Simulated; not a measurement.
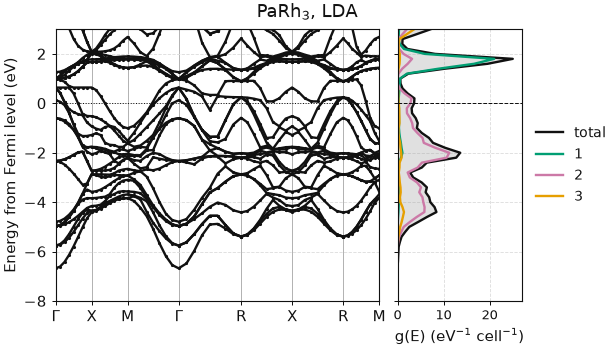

Band structure and density of states. Energies are counted from the Fermi level. The path runs straight from each named point to the next. The partial curves are projected on atomic shells.

System: PaRh3, space group Pm-3m (No. 221), 4 atoms in the cell; a = 4.03 Å, b = 4.03 Å, c = 4.03 Å, α = 90.00°, β = 90.00°, γ = 90.00°.

DFT, LDA, all-electron LAPW, scalar-relativistic, no spin polarisation, 10×10×10 k mesh, Fermi-Dirac smearing of 0.08 eV.

**Assign each number in the legend. The candidates: Pa 5f, Pa 6d, Rh 4d.**

1 is Pa 5f; 2 is Rh 4d; 3 is Pa 6d.

**Metal, semiconductor or insulator?**

A metal: 5 bands cross the Fermi level along this path.

The cell is at −10 GPa in this functional. Spin-orbit coupling is left out, which matters for Pa.

A run of the calculation behind this (4 atoms in its input) needed 1.8 min (wall time) on one thread (processor not recorded). The program was a development build.
